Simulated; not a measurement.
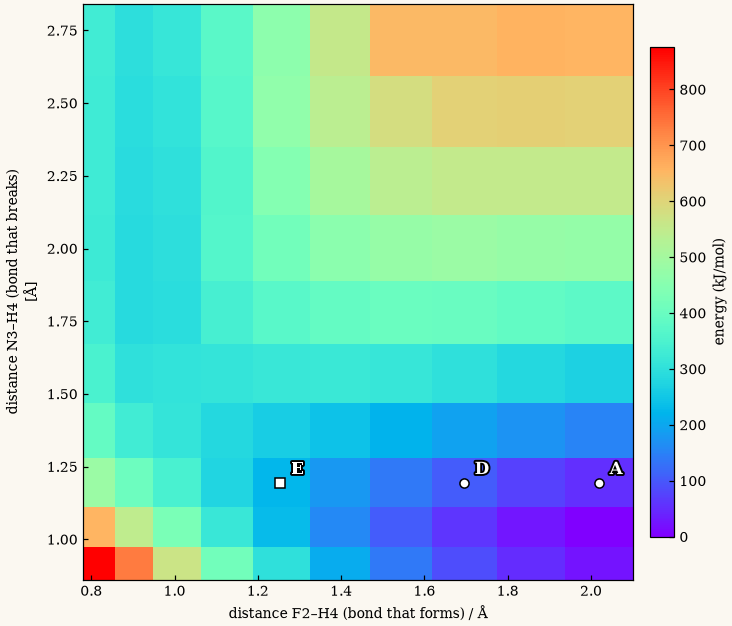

The reacting system BClFH2N (fragments BClFH₂N where the first distance is long, BClHN + FH where the second is long). 
- Coordinates scanned: (1) distance F2–H4 (bond that forms); (2) distance N3–H4 (bond that breaks).
- Relaxed at each point: all other coordinates.
- Grid: 10 × 10 points.
- Points are written as (first, second).
- All energies are given in kJ/mol relative to the lowest grid point.
- Energies and slopes of some neighbouring points disagree (a jump in structure or state, or too coarse a mesh). The reference is spin-restricted, so regions where a bond is pulled apart into radicals lie too high.
- All numbers below come from an electronic-structure code, RKS r2SCAN0-D4/def2-SVP.

The picture shows one coloured cell a grid point, lettered points.

Is D the lowest point of the computed grid?

No. D lies 103 kJ/mol above the lowest grid point, which is at (2.019 Å, 1.033 Å).

Rank the lettered points by energy, lowest first.

A (53 kJ/mol), D (103 kJ/mol), E (224 kJ/mol).

Cost: the run behind this (6 atoms in its input) took 33 min of wall time on one thread of Arm Neoverse V1. Launch command: `dft run input.yaml --threads 1 --pin off --max-ram 2560MiB --backend cpu --events-out ev --progress --plain --runs-dir out`. The host was shared, so the time is rough. The program was a development build.
